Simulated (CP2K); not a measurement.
# PBE0/TZV2P-MOLOPT-PBE0-GTH (core potential) run of AlSiH5O2 (SMILES O[SiH2][O][AlH2])

What is the energy change on altering one bond length of AlSiH5O2 at PBE0/TZV2P-MOLOPT-PBE0-GTH (core potential)? 

Program for the calculation: CP2K 2026.2.

### 1 The molecule

AlSiH5O2 has 9 atoms, charge 0, and is taken as a singlet. As SMILES, `O[SiH2][O][AlH2]`. The shape is that of a PBE0-D4/def2-TZVP optimisation. This is one conformer, not always the lowest.

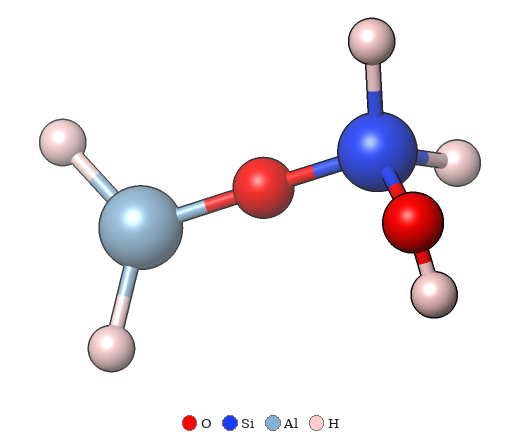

Viewed from a chosen angle; oxygen red, silicon blue, aluminium light blue, hydrogen pink.

### 2 The energy at PBE0/TZV2P-MOLOPT-PBE0-GTH (core potential)

molecule.xyz reads:

```xyz
9

O     -0.795100     1.829400    -0.898200
Si     0.173000     1.196700     0.266900
O      0.250800    -0.418900     0.197700
Al     0.325700    -2.080500    -0.060600
H     -1.740800     1.705800    -0.810900
H      1.506100     1.782800     0.005000
H     -0.337300     1.564900     1.614200
H     -0.959500    -2.795700    -0.636800
H      1.665600    -2.830600     0.305400
```

mol.inp reads:

```
&global
  project_name mol
  run_type ENERGY
  print_level MEDIUM
&end

&force_eval
  method QUICKSTEP
  &dft
    basis_set_file_name BASIS_MOLOPT_UZH
    basis_set_file_name BASIS_ADMM_UZH
    potential_file_name POTENTIAL_UZH
    charge 0
    multiplicity 1
    &qs
      method GPW
      eps_default 1.0E-10
    &end
    &mgrid
      cutoff 400
      rel_cutoff 50
      ngrids 4
    &end
    &poisson
      periodic NONE
      poisson_solver MULTIPOLE
    &end
    &scf
      scf_guess ATOMIC
      eps_scf 1.0E-06
      max_scf 40
      &ot ON
        minimizer DIIS
        preconditioner FULL_ALL
      &end
      &outer_scf
        eps_scf 1.0E-06
        max_scf 10
      &end
    &end
    &xc
      &xc_functional
        &pbe
          scale_x 0.75
          scale_c 1.0
        &end
      &end
      &hf
        fraction 0.25
        &screening
          eps_schwarz 1.0E-09
          screen_on_initial_p F
        &end
        &interaction_potential
          potential_type COULOMB
        &end
        &memory
          max_memory 1050
        &end
      &end
    &end
    &auxiliary_density_matrix_method
      admm_type ADMMS
      exch_correction_func PBEX
    &end
    &print
      &moments
        periodic F
        reference COM
        max_moment 1
      &end
      &mo_cubes
        nlumo 1
        nhomo -1
        write_cube F
      &end
      &hirshfeld OFF
      &end
    &end
  &end
  &subsys
    &cell
      abc [angstrom] 10.4 11.7 9.5
      periodic NONE
    &end
    &topology
      coord_file_name molecule.xyz
      coord_file_format XYZ
      &center_coordinates
      &end
    &end
    &kind O
      basis_set ORB TZV2P-MOLOPT-PBE0-GTH-q6
      basis_set AUX_FIT admm-tzp-q6
      potential GTH-PBE0-q6
    &end
    &kind Si
      basis_set ORB TZV2P-MOLOPT-PBE0-GTH-q4
      basis_set AUX_FIT admm-tzp-q4
      potential GTH-PBE0-q4
    &end
    &kind Al
      basis_set ORB TZV2P-MOLOPT-PBE0-GTH-q3
      basis_set AUX_FIT admm-tzp-q3
      potential GTH-PBE0-q3
    &end
    &kind H
      basis_set ORB TZV2P-MOLOPT-PBE0-GTH-q1
      basis_set AUX_FIT admm-tzp-q1
      potential GTH-PBE0-q1
    &end
  &end
&end
```

Started as:

```console
$ OMP_NUM_THREADS=1 cp2k.psmp -i mol.inp -o mol.out
```

The log of the run:

```text
CP2K| version string:                                       CP2K version 2026.2
[...]
 GLOBAL| Method name                                                        CP2K
[...]
 GLOBAL| Run type                                                         ENERGY
[...]
 DFT| Spin restricted Kohn-Sham (RKS) calculation                            RKS
 DFT| Multiplicity                                                             1
[...]
 DFT| Charge                                                                   0
[...]
 FUNCTIONAL| PBE:
 QS| Method:                                                                 GPW
[...]
 QS| Density cutoff [a.u.]:                                                200.0
[...]
 QS| Relative density cutoff [a.u.]:                                        25.0
[...]
                             - Atoms:                                          9
[...]
                             - Spherical basis functions:                    186
[...]
 Number of electrons:                                                         24
[...]
     1 OT DIIS     0.15E+00    5.2     0.09838440       -39.1775836740 -3.92E+01
[...]
    19 OT DIIS     0.15E+00    3.6     0.00000055       -41.0842277741 -2.51E-10
  *** SCF run converged in    19 steps ***
[...]
  Overlap energy of the core charge distribution:               0.00000010684558
  Self energy of the core charge distribution:               -104.98311962814849
  Core Hamiltonian energy:                                     29.68395847820834
  Hartree energy:                                              45.06893684476424
  Exchange-correlation energy:                                 -8.34611473775854
  Hartree-Fock Exchange energy:                                -2.50788883803006
  Total energy:                                               -41.08422777411894
[...]
                     Mulliken Population Analysis
 #  Atom  Element  Kind  Atomic population                           Net charge
       1     O        1          6.385662                             -0.385662
       2     Si       2          3.324601                              0.675399
       3     O        1          6.682167                             -0.682167
       4     Al       3          2.409813                              0.590187
       5     H        4          0.871165                              0.128835
       6     H        4          1.076875                             -0.076875
       7     H        4          1.084825                             -0.084825
       8     H        4          1.083353                             -0.083353
       9     H        4          1.081540                             -0.081540
 # Total charge                             24.000000                 -0.000000
[...]
  Dipole moment [Debye]
    X= -0.1032039E+01 Y= -0.9183097E+00 Z=  0.4828263E+00  Total=      1.4633929
[...]
 WARNING : did not converge in ot_eigensolver
 number of iterations          299  exceeded maximum
 current gradient / target gradient   7.0385453423566825E-005  /    1.0000000000000001E-005
[...]
 HOMO - LUMO gap [eV] :    7.190877
 ENERGY| Total FORCE_EVAL ( QS ) energy [hartree]            -41.084227774118936
[...]
```

It took 73 s on 1 thread of Arm Neoverse V1, shared host; peak memory 1 GiB.

### 3 The distorted shape at the same level

gas.inp reads:

```
&GLOBAL
    PROJECT gas
    RUN_TYPE ENERGY
    PRINT_LEVEL MEDIUM
&END GLOBAL

&FORCE_EVAL
    METHOD Quickstep
    &DFT
        BASIS_SET_FILE_NAME BASIS_MOLOPT_UZH
        BASIS_SET_FILE_NAME BASIS_ADMM_UZH
        POTENTIAL_FILE_NAME POTENTIAL_UZH
        CHARGE 0
        MULTIPLICITY 1
        &QS
            METHOD GPW
            EPS_DEFAULT 1.0E-10
        &END QS
        &MGRID
            CUTOFF 400
            REL_CUTOFF 50
            NGRIDS 4
        &END MGRID
        &POISSON
            PERIODIC NONE
            POISSON_SOLVER MULTIPOLE
        &END POISSON
        # self-consistent field
        &SCF
            SCF_GUESS ATOMIC
            EPS_SCF 1.0E-06
            MAX_SCF 150
            ADDED_MOS 10
            &DIAGONALIZATION
                ALGORITHM STANDARD
            &END DIAGONALIZATION
            &MIXING
                METHOD DIRECT_P_MIXING
                ALPHA 0.4
            &END MIXING
        &END SCF
        &XC
            &XC_FUNCTIONAL
                &PBE
                    SCALE_X 0.75
                    SCALE_C 1.0
                &END PBE
            &END XC_FUNCTIONAL
            # exact exchange
            &HF
                FRACTION 0.25
                &SCREENING
                    EPS_SCHWARZ 1.0E-09
                    SCREEN_ON_INITIAL_P F
                &END SCREENING
                &INTERACTION_POTENTIAL
                    POTENTIAL_TYPE COULOMB
                &END INTERACTION_POTENTIAL
                &MEMORY
                    MAX_MEMORY 1050
                &END MEMORY
            &END HF
        &END XC
        &AUXILIARY_DENSITY_MATRIX_METHOD
            ADMM_TYPE ADMMS
            EXCH_CORRECTION_FUNC PBEX
        &END AUXILIARY_DENSITY_MATRIX_METHOD
        &PRINT
            &MOMENTS
                PERIODIC F
                REFERENCE COM
                MAX_MOMENT 1
            &END MOMENTS
            &MO ON
                ENERGIES T
                OCCUPATION_NUMBERS T
                NDIGITS 6
                &EACH
                    QS_SCF 0
                &END EACH
                ADD_LAST NUMERIC
            &END MO
            &HIRSHFELD OFF
            &END HIRSHFELD
        &END PRINT
    &END DFT
    # atoms, cell and kinds
    &SUBSYS
        &CELL
            ABC [angstrom] 10.4 11.7 9.7
            PERIODIC NONE
        &END CELL
        &COORD
            O     -0.718541     1.774160    -1.100331
            Si     0.249559     1.141460     0.064769
            O      0.327359    -0.474140    -0.004431
            Al     0.402259    -2.135740    -0.262731
            H     -1.664241     1.650560    -1.013031
            H      1.582659     1.727560    -0.197131
            H     -0.337300     1.564900     1.614200
            H     -0.882941    -2.850940    -0.838931
            H      1.742159    -2.885840     0.103269
        &END COORD
        &TOPOLOGY
            &CENTER_COORDINATES
            &END CENTER_COORDINATES
        &END TOPOLOGY
        &KIND O
            BASIS_SET ORB TZV2P-MOLOPT-PBE0-GTH-q6
            BASIS_SET AUX_FIT admm-tzp-q6
            POTENTIAL GTH-PBE0-q6
        &END KIND
        &KIND Si
            BASIS_SET ORB TZV2P-MOLOPT-PBE0-GTH-q4
            BASIS_SET AUX_FIT admm-tzp-q4
            POTENTIAL GTH-PBE0-q4
        &END KIND
        &KIND Al
            BASIS_SET ORB TZV2P-MOLOPT-PBE0-GTH-q3
            BASIS_SET AUX_FIT admm-tzp-q3
            POTENTIAL GTH-PBE0-q3
        &END KIND
        &KIND H
            BASIS_SET ORB TZV2P-MOLOPT-PBE0-GTH-q1
            BASIS_SET AUX_FIT admm-tzp-q1
            POTENTIAL GTH-PBE0-q1
        &END KIND
    &END SUBSYS
&END FORCE_EVAL
```

Started as:

```console
$ OMP_NUM_THREADS=1 cp2k.psmp gas.inp > gas.out
```

The log of the run:

```text
CP2K| version string:                                       CP2K version 2026.2
[...]
 GLOBAL| Method name                                                        CP2K
[...]
 GLOBAL| Run type                                                         ENERGY
[...]
 DFT| Spin restricted Kohn-Sham (RKS) calculation                            RKS
 DFT| Multiplicity                                                             1
[...]
 DFT| Charge                                                                   0
[...]
 FUNCTIONAL| PBE:
 QS| Method:                                                                 GPW
[...]
 QS| Density cutoff [a.u.]:                                                200.0
[...]
 QS| Relative density cutoff [a.u.]:                                        25.0
[...]
                             - Atoms:                                          9
[...]
                             - Spherical basis functions:                    186
[...]
 Number of electrons:                                                         24
[...]
     1 P_Mix/Diag. 0.40E+00    5.3     1.45953647       -39.1812580961 -3.92E+01
[...]
    15 DIIS/Diag.  0.14E-05    3.4     0.00000084       -41.0717039894 -1.01E-11
  *** SCF run converged in    15 steps ***
[...]
  Overlap energy of the core charge distribution:               0.00000009393616
  Self energy of the core charge distribution:               -104.98311962814849
  Core Hamiltonian energy:                                     29.56192609249072
  Hartree energy:                                              45.15659050827627
  Exchange-correlation energy:                                 -8.31214232100551
  Hartree-Fock Exchange energy:                                -2.49495873498523
  Total energy:                                               -41.07170398943608
[...]
                     Mulliken Population Analysis
 #  Atom  Element  Kind  Atomic population                           Net charge
       1     O        1          6.377992                             -0.377992
       2     Si       2          3.343561                              0.656439
       3     O        1          6.684660                             -0.684660
       4     Al       3          2.408864                              0.591136
       5     H        4          0.868136                              0.131864
       6     H        4          1.069287                             -0.069287
       7     H        4          1.083568                             -0.083568
       8     H        4          1.082906                             -0.082906
       9     H        4          1.081026                             -0.081026
 # Total charge                             24.000000                  0.000000
[...]
  Dipole moment [Debye]
    X= -0.8952280E+00 Y= -0.1058794E+01 Z=  0.1028791E+00  Total=      1.3903457
 ENERGY| Total FORCE_EVAL ( QS ) energy [hartree]            -41.071703989436081
[...]
```

Run time: 58 s. Hardware: 1 thread of Arm Neoverse V1, shared host; peak memory 1.1 GiB.

### 4 Summary of results

At PBE0/TZV2P-MOLOPT-PBE0-GTH (core potential):

| quantity | value |
| --- | --- |
| first shape: total energy | -41.08423 Eh |
| first shape: dipole moment | 1.46 D |
| first shape: HOMO energy | -8.32 eV |
| first shape: LUMO energy | -1.12 eV |
| first shape: HOMO–LUMO gap | 7.19 eV |
| distorted shape: total energy | -41.07170 Eh |
| distorted shape: dipole moment | 1.39 D |
| distorted shape: HOMO energy | -8.24 eV |
| distorted shape: LUMO energy | -1.17 eV |
| distorted shape: HOMO–LUMO gap | 7.07 eV |
| energy change with the Si2–H7 bond stretched from 1.487 to 1.710 Å | 0.341 eV |

With the Si2–H7 bond stretched from 1.487 to 1.710 Å the energy rises by 0.34 eV (7.9 kcal/mol).
